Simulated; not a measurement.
## Electronic structure of WAuS2 (slab) in real space

The calculation's input:

```
crystal:
  lattice:
    - [3.1686762138, 0.0, 0.0]
    - [-1.5843381069, 2.7441540975, 0.0]
    - [0.0, 0.0, 20.185733889]
  atoms:
    - { symbol: W, position: [0.0, 0.0, 0.2770702802] }
    - { symbol: S, position: [0.3333333333, 0.6666666667, 0.3559808094] }
    - { symbol: S, position: [0.6666666667, 0.3333333333, 0.1981597509] }
    - { symbol: Au, position: [1.0, 1.0, 0.4649686725], spin: 1.0 }
basis:
  ecutwfc: 420
kpoints:
  mp_grid: { grid: [9, 9, 1] }
hamiltonian:
  xc: pbe
  pseudopotentials: { kind: paw, paw: { folder: soft_1 } }
  dispersion: d3bj
scf:
  occupations: { method: gaussian, width: 0.1 }
output:
  forces: true
  eigenvalues: true
  populations: true
  write_density: true
  write_potential: true
  elf: true
  volumetric_format: npy
magnetization:
  spin_polarized: true
efield:
  axis: 3
  dipole_correction: true
  ramp_width: 0.04
```

Command:

```sh
dft run input.yaml --threads 1 --pin off --max-ram 3072MiB --backend cpu --events-out ev --progress --plain --runs-dir out
```

A point of a scan over the structure, not its minimum; not relaxed (largest force 0.6 eV/Å); PAW files of the earlier set (soft_1); the program warned that a starting moment wasn't kept; spin-polarised, but the moments vanished.

Computed with DFT PBE+D3(BJ), scalar-relativistic, plane waves, PAW.

Core electrons are frozen (PAW), and the valence fields are smoothed inside the atomic spheres.

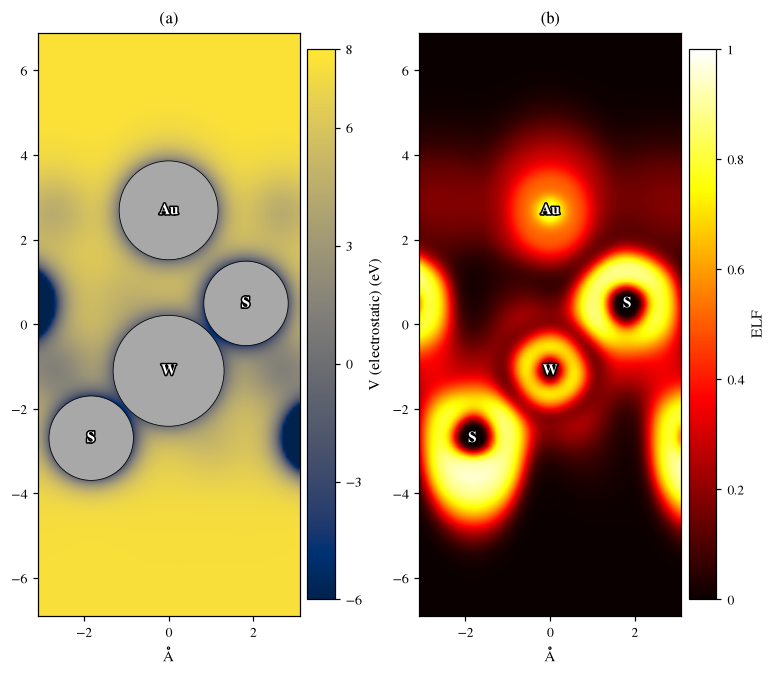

Figure 1. (a) electrostatic potential (local pseudopotential plus Hartree) felt by an electron; (b) electron localisation function on the (110) plane of the calculation cell, a cut from vacuum to vacuum. Grey discs cover the atomic cores in the potential map.

What does the map show?

The plane passes through W, S and Au nuclei. W–S (2.43 Å): the ELF peaks at about 0.85 in the valence shell of S, 0.8 Å from its nucleus, and is about 0.40 at the midpoint. Au–S (2.86 Å): the ELF peaks at about 0.85 in the valence shell of S, 0.8 Å from its nucleus, and drops to about 0.15 between the two atoms. The features right at W and Au lie inside the PAW spheres, where the map follows smoothed inner orbitals and isn't to be read closely. Outside the cores the potential energy rises away from the atoms and is highest in the vacuum; its zero is arbitrary.

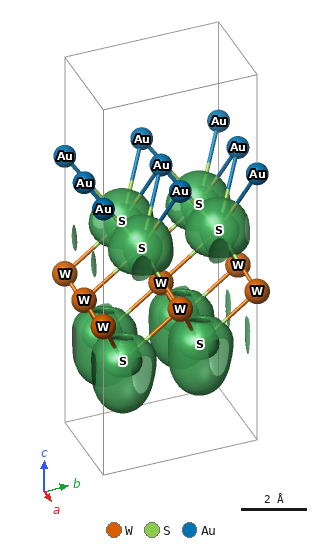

Figure 2. Isosurface of the ELF at 0.75 (green), seen slightly off an axis. Only the valence region is drawn (cores and ρ < 0.01 e/Å³ removed). Sticks mark near contacts.

Identify the bonds, lone pairs and shells in this picture.

The ELF exceeds this value in two regions wrapped around S (the valence shell of each), counted in one cell of 4 atoms. Counts are for one cell; the picture repeats the cell along the surface.

Does the calculation make it a metal, or give it a gap?

It is metallic or semimetallic at this level of theory: no gap opens.

The PBE+D3(BJ) single point behind this (4 atoms in its input) needed 28 s of wall time on one thread of Arm Neoverse V1, with a peak memory of 0.43 GiB. The host was shared, and the program was a development build.
